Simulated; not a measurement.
The input:

```
crystal:
  lattice:
    - [-2.8881649915, 2.8881649915, 2.8881649915]
    - [2.8881649915, -2.8881649915, 2.8881649915]
    - [2.8881649915, 2.8881649915, -2.8881649915]
  atoms:
    - { symbol: Sc, position: [0.0, 0.5, 0.5], spin: 0.6 }
    - { symbol: Sc, position: [0.5, 0.0, 0.5], spin: 0.6 }
    - { symbol: Sc, position: [0.5, 0.5, 0.0], spin: 0.6 }
    - { symbol: Al, position: [0.0, 0.0, 0.0] }
basis:
  ecutwfc: 420
kpoints:
  mp_grid: { grid: [12, 12, 12] }
  band_path:
    path:
      - [[0.0, 0.0, 0.0], [0.5, -0.5, 0.5], [0.0, 0.0, 0.5], [0.0, 0.0, 0.0], [0.25, 0.25, 0.25], [0.5, -0.5, 0.5]]
      - [[0.25, 0.25, 0.25], [0.0, 0.0, 0.5]]
    npoints: 14
hamiltonian:
  xc: pbe
scf:
  occupations: { method: gaussian, width: 0.1 }
  n_extra_bands: 10
output:
  forces: true
  stress: true
  eigenvalues: true
  populations: true
  dos: { projected: true, de: 0.02, nscf_kmesh: { grid: [15, 15, 15] } }
  bader: true
  write_density: true
  write_potential: true
  elf: true
  volumetric_format: npy
magnetization:
  spin_polarized: true
checkpoint:
  read: start.run
  write: ck
  compress: false
  write_wavefunctions: false
  write_every: 100000
```

Command:
```bash
dft run input.yaml --threads 1 --pin off --max-ram 2560MiB --backend cpu --events-out ev --progress --plain --runs-dir out
```

Predict the main features of the band structure and density of states. The path is Γ–H–N–Γ–P–H|P–N.

A metal: bands cross the Fermi level along this path. Bands cross the Fermi level on every line of the path. At H the nearest levels lie 0.24 eV below and 0.14 eV above the Fermi level. The density of states at the Fermi level is about 4.8 per eV and cell (mean within 0.25 eV), or 1.2 per atom.

The structure is an invented one, so it need not be a known or stable phase.

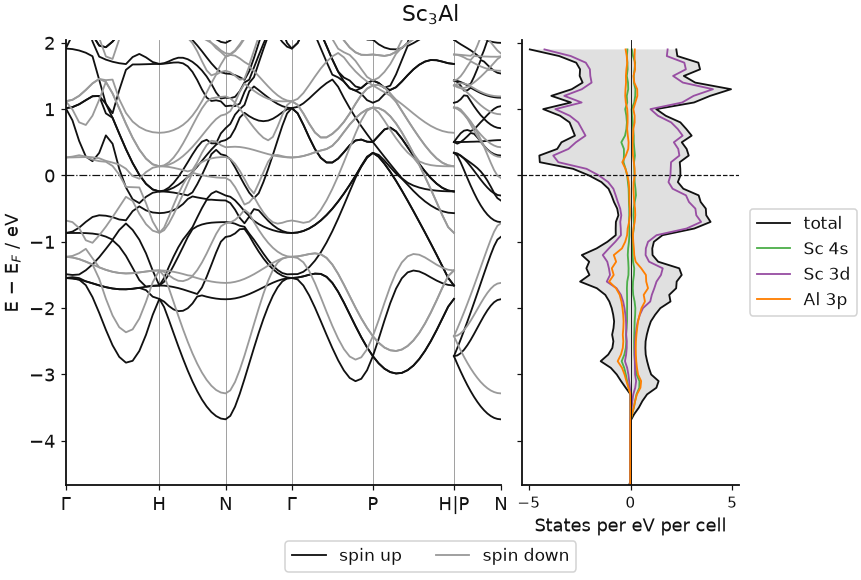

Band structure and density of states. Energies are counted from the Fermi level. The partial curves are projected on Löwdin-orthogonalised atomic shells. Spin-down states are drawn negative.

Cost: the run behind this (4 atoms in its input, 2 SCF iterations) took 1.7 min of wall time on one thread of Intel Xeon Platinum 8259CL (Skylake/Cascade Lake), with a peak memory of 0.64 GiB. The host was shared with other jobs. The program was a development build.
